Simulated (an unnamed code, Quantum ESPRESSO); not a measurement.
# 2H-WSe2 on 2H-WS2, AA' stacking: the dipole at a withheld member of a series

Method. Quantum ESPRESSO 7.5, PBE, GBRV ultrasoft. Cell and atoms are relaxed without a field with a D3(BJ) correction and then held. Sawtooth field with dipole correction, 17 Å of vacuum in the starting cell, Fermi-Dirac smearing of 0.002 Ry; bands along a path at each field. The series steps the field along the normal.

| field along the normal | dipole (e Å) |
| --- | --- |
| 0 V/Å | 0.004 |
| 0.05 V/Å | 0.031 |
| 0.1 V/Å | 0.058 |
| 0.2 V/Å | 0.111 |
| 0.3 V/Å | 0.165 |

To predict: What is the dipole at 0.4 V/Å?

**Fit.** The rows at 0.2 V/Å and 0.3 V/Å give a slope of (0.165 − (0.111))/(0.3 − (0.2)) = 0.54, so a straight line gives 0.219 e Å. A parabola through these and the row at 0.1 V/Å gives 0.220 e Å.

What the calculation gave: 0.219 e Å. The line misses by 0.000 and the parabola by +0.001 e Å. Both misses are under 5 % of the step from the nearer row.

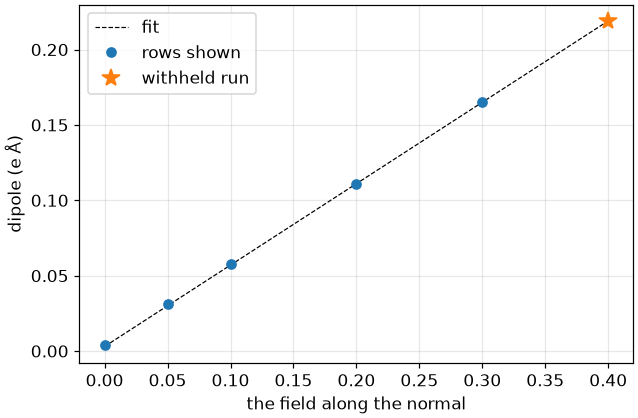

The rows shown, the fit and the withheld run.

**Limits.** Ions are held; semilocal gaps are too small; in strong fields empty levels can belong to the vacuum; one stacking. The layers share one strained lattice. Members without a usable value, or on the other side of zero field or charge, are not listed.

Wall times in the study that this comes from, which may hold more runs than are used here (PBE, WSeS, 6 atoms), all on 4 MPI ranks of Arm Neoverse V2, shared host:

| program | run | k-mesh | cutoff | runs | wall time |
| --- | --- | --- | --- | --- | --- |
| Quantum ESPRESSO's pw.x | SCF | 12×12×1 | 40 Ry | 11 | 97 s to 3.2 min each |
| Quantum ESPRESSO's pp.x | post-processing | – | – | 11 | 1.1 to 1.2 s each |
| Quantum ESPRESSO's pw.x | bands at fixed density | – | 40 Ry | 11 | 41 to 45 s each |

Each time is that of one step. Some steps read the files of earlier runs, which need not all be listed here.
